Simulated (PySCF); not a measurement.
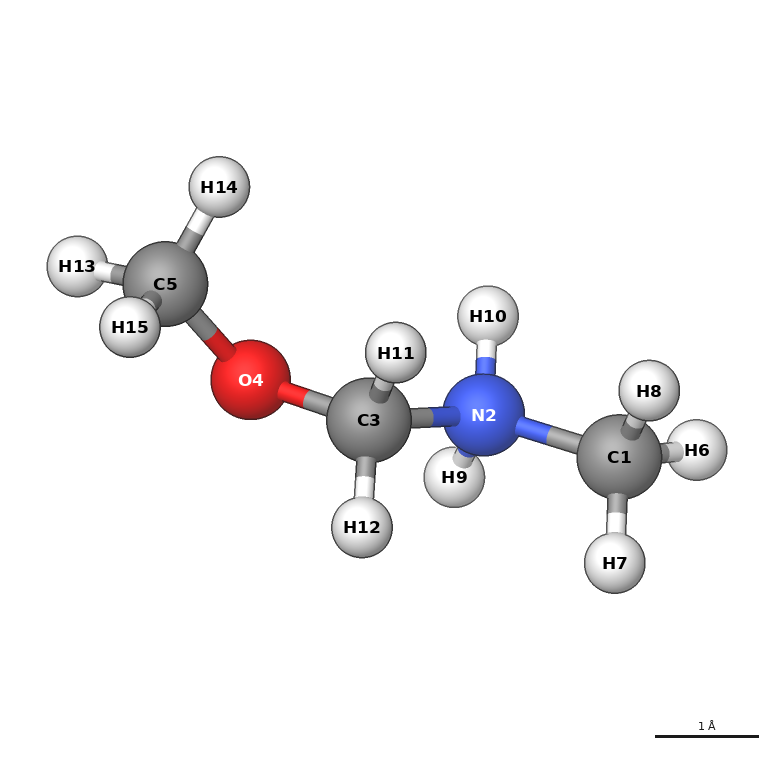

The view is orthographic, and the bar gives the scale. The species has charge +1 and is a spin singlet. Geometry: an image of a reaction path computed with GFN2-xTB, not a minimum.

Give an XYZ file in the frame of the picture: x to the right, y up, z towards the viewer, origin at the mean of the atomic positions.

```xyz
15
C3H10NO
C    2.15  -0.68  -0.19
N    0.83  -0.27  -0.71
C   -0.29  -0.32   0.31
O   -1.43   0.07  -0.35
C   -2.26   1.01   0.35
H    2.90  -0.61  -0.97
H    2.10  -1.70   0.17
H    2.44  -0.03   0.64
H    0.54  -0.87  -1.49
H    0.87   0.69  -1.08
H   -0.03   0.34   1.15
H   -0.35  -1.36   0.66
H   -3.12   1.18  -0.30
H   -1.74   1.95   0.52
H   -2.61   0.59   1.30
```

Time and hardware: the PBE0/pcSseg-1 NMR shielding run behind this (15 atoms in its input) took 39 s of wall time on one thread (processor not recorded).
